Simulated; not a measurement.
# Ta(100) with 4 layers of random Ta-Rh, 2x2: scattering by chemical disorder

Wanted: resistance against the alloy's length, first Ta(100) with 4 layers of random Ta-Rh, 2x2.

Main program and level: unnamed code; plane-wave DFT, PBE, PAW files; ballistic transport by layer matching (Landauer), zero bias; PAW set soft_1.

### Step 1. Starting point

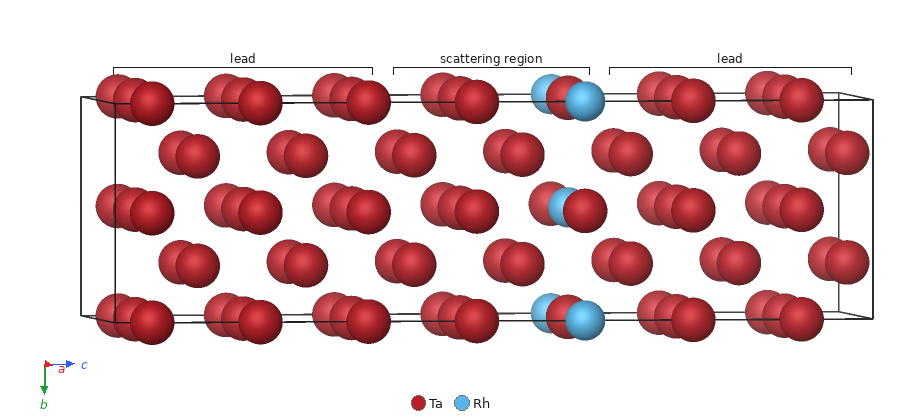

The starting structure, seen from the side, with the c axis across the page (tantalum red, rhodium blue). Some periodic images of atoms are drawn too.

The cell holds 56 atoms: 54 Ta and 2 Rh. Cell: a = 6.605 Å, b = 6.605 Å, c = 23.118 Å, α = 90.0°, β = 90.0°, γ = 90.0°. It derives from Ta. Regions: lead, 40 atoms (40 Ta); scattering region, 16 atoms (14 Ta and 2 Rh). The structure is stacked along c, and the current runs across the ab planes.

### Step 2. With 4 alloy layers

In 4 layers a share of 0.125 of the sites is given to Rh at random. The layers about the cell's end stay perfect and serve as the lead. Energies from -0.05 to 0.05 eV in steps of 0.05 eV are too few for the program's thermal sum, so it prints no conductance; for a metal the transmission near the Fermi level serves, at a fraction of the cost.

input.yaml

```yaml
crystal:
  lattice:
    - [6.60512, 0.0, 0.0]
    - [0.0, 6.60512, 0.0]
    - [0.0, 0.0, 23.11792]
  atoms:
    - { symbol: Ta, position: [0.0, 0.0, 0.0357142857] }
    - { symbol: Ta, position: [0.0, 0.5, 0.0357142857] }
    - { symbol: Ta, position: [0.5, 0.0, 0.0357142857] }
    - { symbol: Ta, position: [0.5, 0.5, 0.0357142857] }
    - { symbol: Ta, position: [0.25, 0.25, 0.1071428571] }
    - { symbol: Ta, position: [0.25, 0.75, 0.1071428571] }
    - { symbol: Ta, position: [0.75, 0.25, 0.1071428571] }
    - { symbol: Ta, position: [0.75, 0.75, 0.1071428571] }
    - { symbol: Ta, position: [0.0, 0.0, 0.1785714286] }
    - { symbol: Ta, position: [0.0, 0.5, 0.1785714286] }
    - { symbol: Ta, position: [0.5, 0.0, 0.1785714286] }
    - { symbol: Ta, position: [0.5, 0.5, 0.1785714286] }
    - { symbol: Ta, position: [0.25, 0.25, 0.25] }
    - { symbol: Ta, position: [0.25, 0.75, 0.25] }
    - { symbol: Ta, position: [0.75, 0.25, 0.25] }
    - { symbol: Ta, position: [0.75, 0.75, 0.25] }
    - { symbol: Ta, position: [0.0, 0.0, 0.3214285714] }
    - { symbol: Ta, position: [0.0, 0.5, 0.3214285714] }
    - { symbol: Ta, position: [0.5, 0.0, 0.3214285714] }
    - { symbol: Ta, position: [0.5, 0.5, 0.3214285714] }
    - { symbol: Ta, position: [0.25, 0.25, 0.3928571429] }
    - { symbol: Ta, position: [0.25, 0.75, 0.3928571429] }
    - { symbol: Ta, position: [0.75, 0.25, 0.3928571429] }
    - { symbol: Ta, position: [0.75, 0.75, 0.3928571429] }
    - { symbol: Ta, position: [0.0, 0.0, 0.4642857143] }
    - { symbol: Ta, position: [0.0, 0.5, 0.4642857143] }
    - { symbol: Ta, position: [0.5, 0.0, 0.4642857143] }
    - { symbol: Ta, position: [0.5, 0.5, 0.4642857143] }
    - { symbol: Ta, position: [0.25, 0.25, 0.5357142857] }
    - { symbol: Ta, position: [0.25, 0.75, 0.5357142857] }
    - { symbol: Ta, position: [0.75, 0.25, 0.5357142857] }
    - { symbol: Ta, position: [0.75, 0.75, 0.5357142857] }
    - { symbol: Rh, position: [0.0, 0.0, 0.6071428571] }
    - { symbol: Ta, position: [0.0, 0.5, 0.6071428571] }
    - { symbol: Ta, position: [0.5, 0.0, 0.6071428571] }
    - { symbol: Rh, position: [0.5, 0.5, 0.6071428571] }
    - { symbol: Ta, position: [0.25, 0.25, 0.6785714286] }
    - { symbol: Ta, position: [0.25, 0.75, 0.6785714286] }
    - { symbol: Ta, position: [0.75, 0.25, 0.6785714286] }
    - { symbol: Ta, position: [0.75, 0.75, 0.6785714286] }
    - { symbol: Ta, position: [0.0, 0.0, 0.75] }
    - { symbol: Ta, position: [0.0, 0.5, 0.75] }
    - { symbol: Ta, position: [0.5, 0.0, 0.75] }
    - { symbol: Ta, position: [0.5, 0.5, 0.75] }
    - { symbol: Ta, position: [0.25, 0.25, 0.8214285714] }
    - { symbol: Ta, position: [0.25, 0.75, 0.8214285714] }
    - { symbol: Ta, position: [0.75, 0.25, 0.8214285714] }
    - { symbol: Ta, position: [0.75, 0.75, 0.8214285714] }
    - { symbol: Ta, position: [0.0, 0.0, 0.8928571429] }
    - { symbol: Ta, position: [0.0, 0.5, 0.8928571429] }
    - { symbol: Ta, position: [0.5, 0.0, 0.8928571429] }
    - { symbol: Ta, position: [0.5, 0.5, 0.8928571429] }
    - { symbol: Ta, position: [0.25, 0.25, 0.9642857143] }
    - { symbol: Ta, position: [0.25, 0.75, 0.9642857143] }
    - { symbol: Ta, position: [0.75, 0.25, 0.9642857143] }
    - { symbol: Ta, position: [0.75, 0.75, 0.9642857143] }
kpoints:
  mp_grid: { grid: [4, 4, 1] }
hamiltonian:
  xc: pbe
  pseudopotentials: { kind: paw, paw: { folder: soft_1 } }
scf:
  occupations: { method: fermi_dirac, width: 0.1 }
output:
  transmission: { leads: [[0, 4]], kmesh: [8, 8], e_range: [-0.05, 0.05], de: 0.05 }
  write_potential: true
  write_density: true
  volumetric_format: npy
```

Command:

```bash
$ dft run input.yaml --threads 4 --pin off --max-ram 15360MiB --backend cpu --events-out ev --progress --plain --runs-dir out
```

Numbers of over 12 decimals in the logs are rounded to 6 here.

Output:

```text
Engine: dft, aarch64-unknown-linux-gnu
Pseudopotentials: kind: paw
Pseudopotential: Ta, paw, valence charge 13, recommended cutoff 420 eV (normal), soft_1/Ta.paw
Pseudopotential: Rh, paw, valence charge 17, recommended cutoff 420 eV (normal), soft_1/Rh.paw
Functional definition: PBE
  parameter kappa = 0.804
  parameter beta = 0.066725
  exchange = pbe_x(kappa = kappa, mu = beta*pi^2/3)
  correlation = pbe_c(beta = beta)
Crystal: 56 atoms, lattice volume = 1008.580 Å³
Basis set: ecut = 420 eV, 19677 PW (Γ)
Bands: 442, of which v1, the nominal top of the filled ones, is band 368 counted from 1 (367 counted from 0)
Symmetry: 32 space group operations
Space group: P4/mmm (ITA 123), of the structure as read, at distance tolerance 1.0e-4 Å
k-points: 6 of 16
Non-local potential: Ta, projectors of the file, l = 0: 3, l = 1: 2, l = 2: 2, l = 3: 1
Non-local potential: Rh, projectors of the file, l = 0: 3, l = 1: 2, l = 2: 2, l = 3: 1
PAW form: soft (Blöchl's): semilocal exchange-correlation on the pseudo side does not see the compensation charge
PAW one-centre angular grid: Ta, 590 points (default); XC on 64 Gauss nodes
PAW one-centre angular grid: Rh, 590 points (default); XC on 64 Gauss nodes
Initial density: superposition of atomic densities (chi_scale 0.1, normalization cell, long waves of neutral atoms (reshape's long-wave potential 3.85 eV rms, cloud 3.12 Å wide))
Initial wavefunctions: pseudopotential atomic-orbital guess
Functional: x = pbe(κ = 0.804, μ = 0.219515), c = pbe(β = 0.066725)
SCF iter   1: F=—  HF=-549286.993305 eV  |F-HF|=—  |Δ(HF+E_count)|=         —  Δρ=1.68e-1  dr2=2.54e3  ethr=3.10e-3  ⟨swp⟩=7.2  Hψ=9938  notcnv=0  defer=4
preconditioner: auto → Kerker (q_TF=auto, 2.589 Å⁻¹)  [metal: Δε(μ)=0.007 eV  Ē_g=4.507 eV  σ=0.100 eV  W_gap=0.02  n_scr=294 (ndim 8)  ℏωp=19.8 eV  f_vac=0.000  D(μ)=53.53/eV (n_scr^D=522)]
SCF iter   2: F=—  HF=-549214.556512 eV  |F-HF|=—  |Δ(HF+E_count)|=    7.24e1  Δρ=7.30e-2  dr2=9.75e1  ethr=3.10e-3  ⟨swp⟩=7.8  Hψ=14652  notcnv=0  defer=110
SCF iter   3: F=—  HF=-549205.517290 eV  |F-HF|=—  |Δ(HF+E_count)|=    9.04e0  Δρ=2.42e-2  dr2=2.32e1  ethr=3.10e-3  ⟨swp⟩=4.0  Hψ=6051  notcnv=0  defer=97
SCF iter   4: F=—  HF=-549204.194522 eV  |F-HF|=—  |Δ(HF+E_count)|=    1.32e0  Δρ=9.85e-3  dr2=5.95e0  ethr=3.10e-3  ⟨swp⟩=2.8  Hψ=3526  notcnv=0  defer=81
SCF iter   5: F=—  HF=-549203.928911 eV  |F-HF|=—  |Δ(HF+E_count)|=   2.66e-1  Δρ=2.64e-3  dr2=8.62e-1  ethr=8.09e-4  ⟨swp⟩=2.7  Hψ=3299  notcnv=0  defer=85
SCF iter   6: F=—  HF=-549203.906666 eV  |F-HF|=—  |Δ(HF+E_count)|=   2.22e-2  Δρ=8.38e-4  dr2=9.12e-2  ethr=1.17e-4  ⟨swp⟩=2.0  Hψ=2755  notcnv=0  defer=79
SCF iter   7: F=—  HF=-549203.903756 eV  |F-HF|=—  |Δ(HF+E_count)|=   2.91e-3  Δρ=2.11e-4  dr2=5.08e-3  ethr=1.24e-5  ⟨swp⟩=1.3  Hψ=2575  notcnv=0  defer=79
SCF iter   8: F=—  HF=-549203.903578 eV  |F-HF|=—  |Δ(HF+E_count)|=   1.78e-4  Δρ=6.14e-5  dr2=1.49e-4  ethr=6.90e-7  ⟨swp⟩=2.0  Hψ=3337  notcnv=0  defer=79
SCF iter   9: F=—  HF=-549203.903581 eV  |F-HF|=—  |Δ(HF+E_count)|=   3.09e-6  Δρ=2.04e-5  dr2=2.83e-5  ethr=2.03e-8  ⟨swp⟩=2.0  Hψ=3824  notcnv=0  defer=79
SCF iter  10: F=—  HF=-549203.902903 eV  |F-HF|=—  |Δ(HF+E_count)|=   6.78e-4  Δρ=2.37e-6  dr2=3.15e-7  ethr=3.85e-9  ⟨swp⟩=2.0  Hψ=4593  notcnv=0  defer=79
SCF iter  11: F=-549203.902903 eV  HF=-549203.902903 eV  |F-HF|=1.18e-8  |Δ(HF+E_count)|=   8.61e-9  Δρ=5.44e-7  dr2=1.26e-8  ethr=1.36e-11  ⟨swp⟩=15.0  Hψ=9147  notcnv=0
SCF 1 converged in 11 iterations: F = -549203.902903 eV  dr2 = 1.26e-8
  greatest PAW one-centre occupation: 1.000 electrons in one spin orbital (limit 2), on the Rh atom at site 35 (counted from 0), in its partial waves of l = 0
transmission: 63 of 630 steps passed
transmission: 126 of 630 steps passed
[...]
transmission: 630 of 630 steps passed
SCF converged after 11 iterations
Free energy (F): -549203.902903 eV
Harris-Foulkes:  -549203.902903 eV  (|F-HF|=1.18e-8)
Internal energy: -549201.756885 eV  (E = F + TS)
E sigma→0 (E₀):  -549202.829894 eV
Entropy (-TS):   -2.146018 eV (-38.322 meV/atom)
Fermi energy:    18.475784 eV
--- Per-component energies (eV) ---
  E_band       = -6031.981464
  E_kinetic    = 22308.844485
  E_local      = -33787.532967  (includes V_loc(G=0)·N_el)
  E_nonlocal   = -0.587387
  E_hartree    = 12353.478671
  E_xc         = -17748.058774
  E_vxc        = -13118.842203  (∫ρ·V_xc dr)
  E_paw        = -455655.530650  (= ΣΔE_a)
  E_vpaw       = -6140.830985  (= ΣTr[D̂ρ^β])
  E_aug_tail   = 0.005524  (compensation charges beyond the density's cutoff)
  E_ewald      = -76672.375787
  E_smearing   = -2.146018  (= −TS)
  E_closure    = 0.000000  (closes the sum)
  Σ components = -549203.902903   (vs F -549203.902903, Δ=0.00e0)
--- Band table (eV; the first three rows and the last of 6) ---
  k-point 0: bands = [... 364 lower, 19.1350, 19.1350, 19.1366, 19.1366, 19.1836, 19.1836, 19.2342, 19.2679, ... 70 higher]
  k-point 1: bands = [... 364 lower, 18.7625, 18.7661, 18.8108, 18.8221, 18.8409, 18.8589, 18.8875, 18.9749, ... 70 higher]
  k-point 2: bands = [... 364 lower, 18.3258, 18.3258, 18.4249, 18.4249, 18.4362, 18.4362, 18.4726, 18.4726, ... 70 higher]
  k-point 5: bands = [... 364 lower, 17.8531, 17.8531, 17.8685, 17.8685, 17.8898, 17.8898, 17.8993, 17.8993, ... 70 higher]
--- Transmission ---
  basis      : 377 plane waves across, 42 finite elements along
  points     : 15, standing for a mesh of 8 x 8
  energies   : 3 from -0.050000 to 0.050000 eV about the Fermi level, 0.050000 eV apart; the leads are filled to 0.000000 eV, and channels, transmission and decay are at 0.000000 eV
  crystal 0  : Ta4, at the sites [0, 4], period 1.6513 Å, over 21.47 Å; its Hamiltonian steps by up to 8.8 meV
    offset         : up to 0.0000 Å between an atom of the period and one for which it stands
    channels       : 1.048438e1 a spin
    conductance    : none, the energies end too early or step too widely for 300 K: set another output.transmission.e_range or a lower de, or, where they end at an eighth of basis.ecutwfc, a higher one
  junction   : crystal 0 to crystal 0, 2.60 to 24.07 Å
    transmission   : 5.798451e0 a spin
    conductance    : none, the energies end too early or step too widely for 300 K: set another output.transmission.e_range or a lower de, or, where they end at an eighth of basis.ecutwfc, a higher one
```

Run time: 7.5 min. Hardware: 4 threads of Arm Neoverse V2, shared host; peak memory 8.3 GiB; 26 min of CPU time.

Numbers from this step:

* free energy: -549203.9029 eV
* energy at zero smearing: -549202.8299 eV
* Fermi energy: 18.48 eV
* cell area: 43.63 Å²
* transmission per spin nearest the Fermi level: 5.798
* open channels per spin nearest the Fermi level: 10.48
* step of the lead's potential: 8.8 meV

Per spin. Table of transmission, zone mean by energy, zero at the Fermi level:

```tsv
energy (eV)	transmission, zone mean
-0.0500	6.04
0.0000	5.80
0.0500	5.48
```

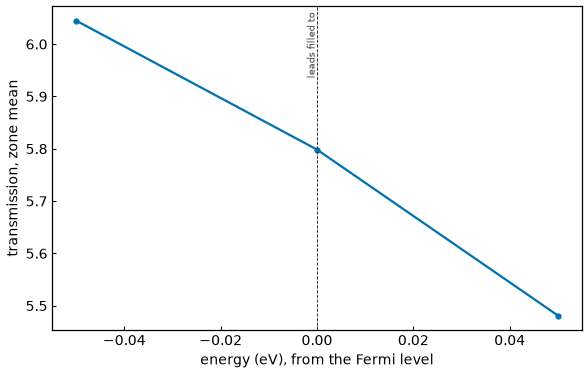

Transmission, zone mean against energy.

Per spin. The open channels, zone mean, lead by energy, zero at the Fermi level:

```tsv
energy (eV)	open channels, zone mean, lead
-0.0500	10.3
0.0000	10.5
0.0500	9.86
```

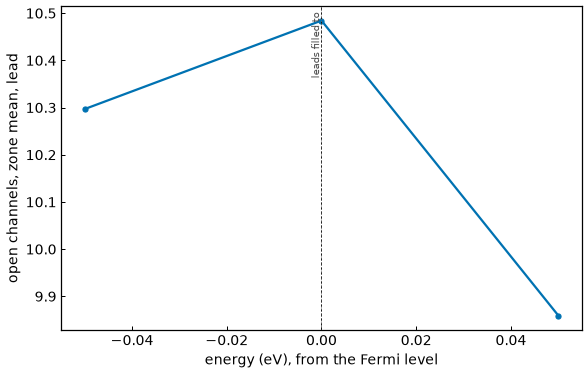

Open channels, zone mean, lead against energy.

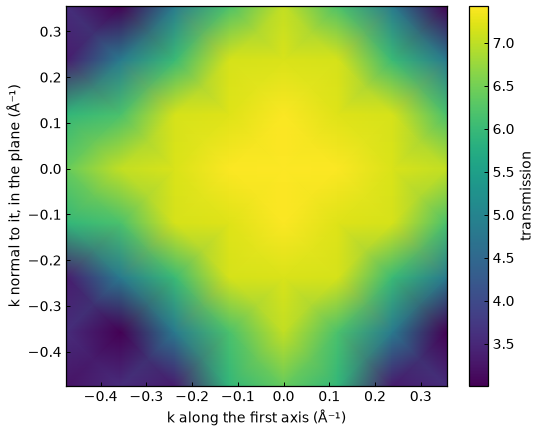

Transmission over k1 and k2. At 0.0000 eV from the Fermi level.

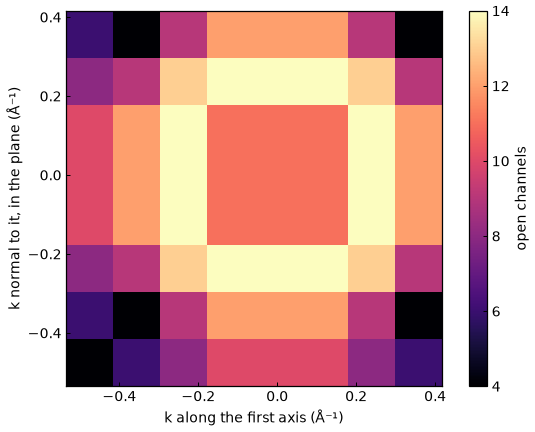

Open channels over k1 and k2. At 0.0000 eV from the Fermi level.

Over the solved energies the transmission per spin lies between 5.48 and 6.04, out of 10.2 channels of the lead on average (up to 10.5).

[end of part 1 of 2]

[Logs are printed without paths, hosts, clocks, repeated set-up lines and the standing remarks that a program may print on its own settings, such as how far it seeks lower states.]

[Hosts, paths, dates, database ids (printed as entryN), source tags and the programs' standing remarks are cut or masked in the printed files.]
